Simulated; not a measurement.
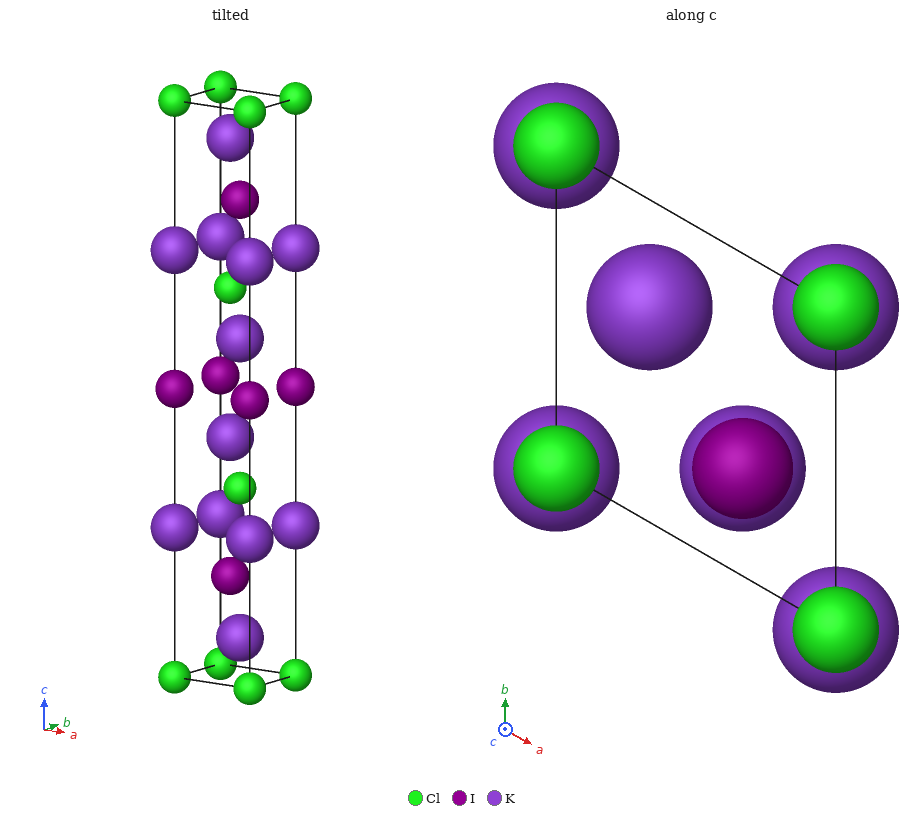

The crystal in a spheres-only representation, seen slightly off an axis and along the c axis. The conventional unit cell is outlined; an atom on or near a face, edge or corner is repeated at each equivalent position.

K₂ICl, space group R-3m (No. 166), a = 4.901 Å, b = 4.901 Å, c = 23.291 Å, α = 90.00°, β = 90.00°, γ = 120.00°. Its origin is a structure type filled with these elements by a generator (whether the compound takes this form wasn't checked). The cell was then strained or its atoms displaced on purpose. The program was used for an electronic-structure calculation on it.

This one geometry was computed with an electronic-structure code (DFT, plane waves, PAW) at three levels of theory: HSE06, PBE and r2SCAN. It was relaxed with r2SCAN and then strained.

> How does the band gap change with the level of theory?

PBE: a gap of 3.75 eV, direct; r2SCAN: a gap of 4.33 eV, direct; HSE06: a gap of 4.75 eV, direct.

> Collect the results in a table.

| level | cutoff (eV) | k-mesh of the run's cell | gap (eV) | pressure (GPa) |
| --- | --- | --- | --- | --- |
| HSE06 | 420 | 4×4×4 | 4.75 | -0.6 |
| PBE | 420 | 6×6×6 | 3.75 | -0.4 |
| r2SCAN | 500 | 6×6×6 | 4.33 | -1.0 |

Gaps are taken on the k-mesh, the band path or extra points of each run.

Wall time of the runs with 4 atoms in the input: PBE single point, 4.8 s; r2SCAN single point, 10 s; HSE06 single point, 2.7 min. They ran on 4 threads of Arm Neoverse N1. Launch command: `dft run input.yaml --threads 4 --pin off --max-ram 3686MiB --backend cpu --events-out ev --progress --plain --runs-dir out`. Each time covers all that its run computed. The hosts were shared, and the program was a development build.
